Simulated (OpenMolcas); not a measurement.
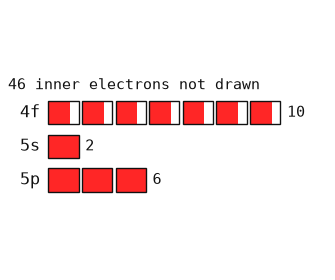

The outer shells of the leading configuration of the lowest level: a box for each of the 2l + 1 orbitals, shaded by the share of the shell that is filled, with the electron count at the right.

**Dy²⁺ complex: multiconfigurational calculation (part 1 of 2)**

System: Dy²⁺ with 6 ligands (Br; octahedron, 2.98 Å), neutralised by 6 outer point charges of +0.67 e, whose field is part of the energies.
Method: state-averaged CASSCF, active space 10 electrons in the shell 4f, basis ANO-RCC-VTZP on the metal and ANO-RCC-VDZP on the ligands, DKH2 scalar Hamiltonian, spin-orbit coupling by RASSI with atomic mean-field integrals (OpenMolcas).

**Input file**
```
&GATEWAY
Coord
7

Dy 0.0 0.0 0.0
Br 2.980000 0.000000 0.000000
Br 0.000000 2.980000 0.000000
Br -2.980000 0.000000 0.000000
Br 0.000000 -2.980000 0.000000
Br 0.000000 0.000000 2.980000
Br 0.000000 0.000000 -2.980000
Basis=Dy.ANO-RCC-VTZP,Br.ANO-RCC-VDZP
Group=XYZ
NoMove
AngMom=0.0 0.0 0.0
AMFI
RICD
XField
3 Angstrom 0
5.580000 0.000000 0.000000 0.666667
0.000000 5.580000 0.000000 0.666667
0.000000 0.000000 5.580000 0.666667
&SEWARD
&RASSCF
FileOrb=start.orb
Symmetry=1
Spin=5
nActEl=10 0 0
Inactive=69 66
Ras2=0 7
CIRoot=35 35 1
SDav=35
CIMx=300
Iter=150 100
PrWF=0.3
OrbListing=Nothing
MaxOrb=0
LevShft=1.0
>>> COPY $Project.JobIph JOB001
&RASSCF
FileOrb=start.orb
Symmetry=1
Spin=3
nActEl=10 0 0
Inactive=69 66
Ras2=0 7
CIRoot=162 162 1
SDav=210
CIMx=300
Iter=150 100
PrWF=0.3
OrbListing=Nothing
MaxOrb=0
CIOnly
LevShft=1.0
>>> COPY $Project.JobIph JOB002
&RASSCF
FileOrb=start.orb
Symmetry=1
Spin=1
nActEl=10 0 0
Inactive=69 66
Ras2=0 7
CIRoot=162 162 1
SDav=196
CIMx=300
Iter=150 100
PrWF=0.3
OrbListing=Nothing
MaxOrb=0
CIOnly
LevShft=1.0
>>> COPY $Project.JobIph JOB003
&RASSI
NrOfJobIphs=3 33 106 31
1 2 3 4 5 6 7 8 9 10 11 12 13 14 15 16 17 18 19 20 21 22 23 24 25 26 27
28 29 30 31 32 33
1 2 3 4 5 6 7 8 9 10 11 12 13 14 15 16 17 18 19 20 21 22 23 24 25 26 27
28 29 30 31 32 33 34 35 36 37 38 39 40 41 42 43 44 45 46 47 48 49 50 51
52 53 54 55 56 57 58 59 60 61 62 63 64 65 66 67 68 69 70 71 72 73 74 75
76 77 78 79 80 81 82 83 84 85 86 87 88 89 90 91 92 93 94 95 96 97 98 99
100 101 102 103 104 105 106
1 2 3 4 5 6 7 8 9 10 11 12 13 14 15 16 17 18 19 20 21 22 23 24 25 26 27
28 29 30 31
IphNames
JOB001
JOB002
JOB003
EJob
SpinOrbit
DIPRint=1.0
SOCoupling=1000.0
Subsets=2
Property=9
'ANGMOM' 1 'ANGMOM' 2 'ANGMOM' 3 'MLTPL  1' 1 'MLTPL  1' 2 'MLTPL  1' 3
'AMFI' 1 'AMFI' 2 'AMFI' 3
SOProperty=3
'ANGMOM' 1 'ANGMOM' 2 'ANGMOM' 3
```

The file start.orb holds starting orbitals from an earlier step. A driver script formed the levels outside the program, from RASSI's spin-orbit matrix and the active-space energies, averaged over the components of each term or state.

Hardware: 1 thread of AMD EPYC (Zen 3), 64 GiB of memory available, shared host.

Command:
```bash
OMP_NUM_THREADS=1 MOLCAS_MEM=2457 MOLCAS_PROJECT=a pymolcas a.inp > a.log  # once for each step of the input, in one work folder
```

**Output (extracts)**
```
--- SEWARD ---
Basis set label: DY.ANO-RCC...8S7P5D3F2G1H.

      Electronic valence basis set:
      ------------------
      Associated Effective Charge  66.000000 au
      Associated Actual Charge     66.000000 au
      Nuclear Model: Point charge

      Shell  nPrim  nBasis  Cartesian Spherical Contaminant
         s      25       8        X
         p      22       7        X
         d      15       5                 X
         f      11       3                 X
         g       4       2                 X
         h       2       1                 X
                  Relativistic Douglas-Kroll-Hess integrals:
                    - DKH order of Hamiltonian: 2
                    - DKH order of Properties : 0
                  Atomic mean-field integrals
--- RASSCF ---
Wave function specifications:
      -----------------------------

      Number of closed shell electrons         270
      Number of electrons in active shells      10
      Max number of holes in RAS1 space          0
      Max nr of electrons in RAS3 space          0
      Number of inactive orbitals              135
      Number of active orbitals                  7
      Number of secondary orbitals             124
      Spin quantum number                      2.0
      State symmetry                             1
Orbital specifications:
      -----------------------

      Symmetry species                           1   2
                                                ag  au
      Frozen orbitals                            0   0
      Inactive orbitals                         69  66
      Active orbitals                            0   7
      RAS1 orbitals                              0   0
      RAS2 orbitals                              0   7
      RAS3 orbitals                              0   0
      Secondary orbitals                        63  61
      Deleted orbitals                           0   0
      Number of basis functions                132 134
      Number of CSFs                            35
      Number of root(s) required                35
      Iter CI   SX   CI       RASSCF       Energy    max ROT     max BLB   max BLB  Level Ln srch  Step   QN
          iter iter root      energy       change     param      element    value   shift minimum  type update
 Nr of preliminary CI iterations:   1
      Total energies have been shifted. Add               -27000.00 au
        1   1   19    0  -773.61278201    0.00E+00  -4.34E-02   19 109 2 -1.43E-01*  0.68   0.00    SX    NO
        2   1   18    0  -773.84649814   -2.34E-01* -2.08E-02   70  77 2  9.59E-02*  0.84   0.00    SX    NO
        3   1   18    0  -773.88788617   -4.14E-02*  2.08E-02   70  77 2 -9.21E-02*  0.65   0.00    SX    NO
        4   1   17    0  -773.89883703   -1.10E-02* -1.88E-02   68  75 2  9.23E-02*  0.81   0.00    SX    NO
        5   1   18    0  -773.90307213   -4.24E-03*  1.71E-02   70  77 2 -8.54E-02*  0.64   0.56    SX   YES
        6   1   16    0  -773.90696080   -3.89E-03*  1.37E-02   70  77 2  7.10E-02*  0.78   0.57    SX   YES
        7   1   17    0  -773.90957289   -2.61E-03*  1.13E-02   70  77 2 -5.52E-02*  0.67   0.57    SX   YES
        8   1   16    0  -773.91058585   -1.01E-03* -9.90E-03   70  77 2  4.95E-02*  0.76   0.54    SX   YES
        9   1   16    0  -773.91147230   -8.86E-04*  8.59E-03   70  77 2 -4.14E-02*  0.68   0.55    SX   YES
       10   1   16    0  -773.91186472   -3.92E-04* -7.77E-03   70  77 2  3.83E-02*  0.75   0.53    SX   YES
       11   1   15    0  -773.91226795   -4.03E-04*  6.95E-03   70  77 2 -3.33E-02*  0.69   0.53    SX   YES
       12   1   15    0  -773.91246209   -1.94E-04*  3.27E-03   70  77 2  3.12E-02*  0.74   0.52    LS   YES
       13   1   13    0  -773.91357806   -1.12E-03* -3.55E-04   19 109 2 -8.08E-04*  0.72   1.02    QN   YES
       14   1   12    0  -773.91358794   -9.88E-06* -5.30E-04   19 109 2 -4.88E-04*  0.72   2.50    LS   YES
       15   1   11    0  -773.91359241   -4.47E-06* -1.32E-04   68  75 2 -9.70E-04*  0.71   0.86    QN   YES
       16   1   10    0  -773.91359407   -1.66E-06* -9.18E-05   64  72 1 -1.79E-04*  0.72   1.24    QN   YES
       17   1    9    0  -773.91359427   -1.92E-07*  1.38E-04   64  72 1 -8.31E-05   0.72   2.50    LS   YES
       18   1   10    0  -773.91359414    1.30E-07* -7.16E-05   70  77 2  2.90E-04*  0.72   0.26    LS   YES
       19   1   10    0  -773.91359427   -1.33E-07* -1.96E-05   70  77 2  1.64E-04*  0.72   1.47    QN   YES
       20   1    8    0  -773.91359432   -4.72E-08* -1.64E-05   70  77 2  3.94E-05   0.72   1.27    QN   YES
       21   1    7    0  -773.91359432   -6.69E-09  -6.47E-06   64  72 1 -7.61E-06   0.72   1.45    QN   YES
      Convergence after 21 iterations
       22   1    7    0  -773.91359433   -1.79E-09  -6.47E-06   12 104 2  4.72E-06   0.72   1.45    QN   YES
      Natural orbitals and occupation numbers for root  1
      sym 2:   1.163669   1.000000   1.836331   1.163669   1.163669   1.836331   1.836331
      Natural orbitals and occupation numbers for root  2
      sym 2:   1.587462   1.285471   1.412466   1.028607   1.412256   1.686007   1.587730
      Natural orbitals and occupation numbers for root  3
      sym 2:   1.028693   1.283726   1.688436   1.414209   1.412103   1.587729   1.585103
::    RASSCF root number  1 Total energy: -27773.98795896
::    RASSCF root number  2 Total energy: -27773.98784619
::    RASSCF root number  3 Total energy: -27773.98784619
::    RASSCF root number  4 Total energy: -27773.98784619
::    RASSCF root number  5 Total energy: -27773.98774111
::    RASSCF root number  6 Total energy: -27773.98774111
::    RASSCF root number  7 Total energy: -27773.98762371
::    RASSCF root number  8 Total energy: -27773.98762371
::    RASSCF root number  9 Total energy: -27773.98762371
::    RASSCF root number 10 Total energy: -27773.98760653
::    RASSCF root number 11 Total energy: -27773.98753910
::    RASSCF root number 12 Total energy: -27773.98753910
::    RASSCF root number 13 Total energy: -27773.98753910
::    RASSCF root number 14 Total energy: -27773.91366821
::    RASSCF root number 15 Total energy: -27773.91366821
::    RASSCF root number 16 Total energy: -27773.91366821
::    RASSCF root number 17 Total energy: -27773.91359461
::    RASSCF root number 18 Total energy: -27773.91355527
::    RASSCF root number 19 Total energy: -27773.91353592
::    RASSCF root number 20 Total energy: -27773.91353592
::    RASSCF root number 21 Total energy: -27773.91353592
::    RASSCF root number 22 Total energy: -27773.87150234
::    RASSCF root number 23 Total energy: -27773.87150234
::    RASSCF root number 24 Total energy: -27773.87150234
::    RASSCF root number 25 Total energy: -27773.87130443
::    RASSCF root number 26 Total energy: -27773.87130443
::    RASSCF root number 27 Total energy: -27773.87109985
::    RASSCF root number 28 Total energy: -27773.87109985
::    RASSCF root number 29 Total energy: -27773.87109985
::    RASSCF root number 30 Total energy: -27773.87082027
--- RASSCF ---
Wave function specifications:
      -----------------------------

      Number of closed shell electrons         270
      Number of electrons in active shells      10
      Max number of holes in RAS1 space          0
      Max nr of electrons in RAS3 space          0
      Number of inactive orbitals              135
      Number of active orbitals                  7
      Number of secondary orbitals             124
      Spin quantum number                      1.0
      State symmetry                             1
Orbital specifications:
      -----------------------

      Symmetry species                           1   2
                                                ag  au
      Frozen orbitals                            0   0
      Inactive orbitals                         69  66
      Active orbitals                            0   7
      RAS1 orbitals                              0   0
      RAS2 orbitals                              0   7
      RAS3 orbitals                              0   0
      Secondary orbitals                        63  61
      Deleted orbitals                           0   0
      Number of basis functions                132 134
      Number of CSFs                           210
      Number of root(s) required               162
      Iter CI   SX   CI       RASSCF       Energy    max ROT     max BLB   max BLB  Level Ln srch  Step   QN
          iter iter root      energy       change     param      element    value   shift minimum  type update
 Nr of preliminary CI iterations:   1
        1   1    0    0-27773.81337302    0.00E+00   0.00E+00   70  77 2 -9.60E-03*  0.00   0.00    SX    NO
      Natural orbitals and occupation numbers for root  1
      sym 2:   1.411730   1.425433   1.443677   1.416070   1.429100   1.435238   1.438751
      Natural orbitals and occupation numbers for root  2
      sym 2:   1.438686   1.425432   1.443591   1.435126   1.429104   1.416205   1.411856
      Natural orbitals and occupation numbers for root  3
      sym 2:   1.444745   1.425436   1.406543   1.430480   1.406446   1.441395   1.444956
::    RASSCF root number  1 Total energy: -27773.89996018
::    RASSCF root number  2 Total energy: -27773.89996018
::    RASSCF root number  3 Total energy: -27773.89996018
::    RASSCF root number  4 Total energy: -27773.89995987
::    RASSCF root number  5 Total energy: -27773.89995987
::    RASSCF root number  6 Total energy: -27773.89995987
::    RASSCF root number  7 Total energy: -27773.89986716
::    RASSCF root number  8 Total energy: -27773.89985771
::    RASSCF root number  9 Total energy: -27773.89985771
::    RASSCF root number 10 Total energy: -27773.89985771
::    RASSCF root number 11 Total energy: -27773.89985087
::    RASSCF root number 12 Total energy: -27773.89985087
::    RASSCF root number 13 Total energy: -27773.89982692
::    RASSCF root number 14 Total energy: -27773.89982692
::    RASSCF root number 15 Total energy: -27773.89982692
::    RASSCF root number 16 Total energy: -27773.87541924
::    RASSCF root number 17 Total energy: -27773.87541924
::    RASSCF root number 18 Total energy: -27773.87541924
::    RASSCF root number 19 Total energy: -27773.87537546
::    RASSCF root number 20 Total energy: -27773.87537546
::    RASSCF root number 21 Total energy: -27773.87537546
::    RASSCF root number 22 Total energy: -27773.87533037
::    RASSCF root number 23 Total energy: -27773.87533037
::    RASSCF root number 24 Total energy: -27773.87532443
::    RASSCF root number 25 Total energy: -27773.87532443
::    RASSCF root number 26 Total energy: -27773.87532443
::    RASSCF root number 27 Total energy: -27773.86603789
::    RASSCF root number 28 Total energy: -27773.86603789
::    RASSCF root number 29 Total energy: -27773.86603789
::    RASSCF root number 30 Total energy: -27773.86600073
--- RASSCF ---
Wave function specifications:
      -----------------------------

      Number of closed shell electrons         270
      Number of electrons in active shells      10
      Max number of holes in RAS1 space          0
      Max nr of electrons in RAS3 space          0
      Number of inactive orbitals              135
      Number of active orbitals                  7
      Number of secondary orbitals             124
      Spin quantum number                      0.0
      State symmetry                             1
Orbital specifications:
      -----------------------

      Symmetry species                           1   2
                                                ag  au
      Frozen orbitals                            0   0
      Inactive orbitals                         69  66
      Active orbitals                            0   7
      RAS1 orbitals                              0   0
      RAS2 orbitals                              0   7
      RAS3 orbitals                              0   0
      Secondary orbitals                        63  61
      Deleted orbitals                           0   0
      Number of basis functions                132 134
      Number of CSFs                           196
      Number of root(s) required               162
      Iter CI   SX   CI       RASSCF       Energy    max ROT     max BLB   max BLB  Level Ln srch  Step   QN
          iter iter root      energy       change     param      element    value   shift minimum  type update
 Nr of preliminary CI iterations:   1
        1   1    0    0-27773.73893355    0.00E+00   0.00E+00   70  77 2 -1.67E-02*  0.00   0.00    SX    NO
      Natural orbitals and occupation numbers for root  1
      sym 2:   1.316982   1.115841   1.613125   1.279703   1.285817   1.736172   1.652360
      Natural orbitals and occupation numbers for root  2
      sym 2:   1.612869   1.115769   1.279721   1.316992   1.285909   1.736870   1.651871
      Natural orbitals and occupation numbers for root  3
      sym 2:   1.281030   1.119072   1.697920   1.280847   1.315226   1.651861   1.654045
::    RASSCF root number  1 Total energy: -27773.84628851
::    RASSCF root number  2 Total energy: -27773.84628851
::    RASSCF root number  3 Total energy: -27773.84628851
::    RASSCF root number  4 Total energy: -27773.84624903
::    RASSCF root number  5 Total energy: -27773.84624903
::    RASSCF root number  6 Total energy: -27773.84620298
::    RASSCF root number  7 Total energy: -27773.84620298
::    RASSCF root number  8 Total energy: -27773.84620298
::    RASSCF root number  9 Total energy: -27773.84618938
::    RASSCF root number 10 Total energy: -27773.84618938
::    RASSCF root number 11 Total energy: -27773.84618938
::    RASSCF root number 12 Total energy: -27773.84609518
::    RASSCF root number 13 Total energy: -27773.84602598
::    RASSCF root number 14 Total energy: -27773.84602597
::    RASSCF root number 15 Total energy: -27773.84602597
::    RASSCF root number 16 Total energy: -27773.84601264
::    RASSCF root number 17 Total energy: -27773.84601264
::    RASSCF root number 18 Total energy: -27773.83026179
::    RASSCF root number 19 Total energy: -27773.83026179
::    RASSCF root number 20 Total energy: -27773.83026179
::    RASSCF root number 21 Total energy: -27773.82984507
::    RASSCF root number 22 Total energy: -27773.82984507
::    RASSCF root number 23 Total energy: -27773.81801358
::    RASSCF root number 24 Total energy: -27773.81785503
::    RASSCF root number 25 Total energy: -27773.81785503
::    RASSCF root number 26 Total energy: -27773.81785503
::    RASSCF root number 27 Total energy: -27773.81773274
::    RASSCF root number 28 Total energy: -27773.81773274
::    RASSCF root number 29 Total energy: -27773.81758416
::    RASSCF root number 30 Total energy: -27773.81758416
```

(Continued in part 2.) Outcome of the run: converged.

The OpenMolcas run behind this (7 atoms in its input) needed 4.2 min on one thread of AMD EPYC 7R13 (Zen 3). The machine was shared, so the time is rough.
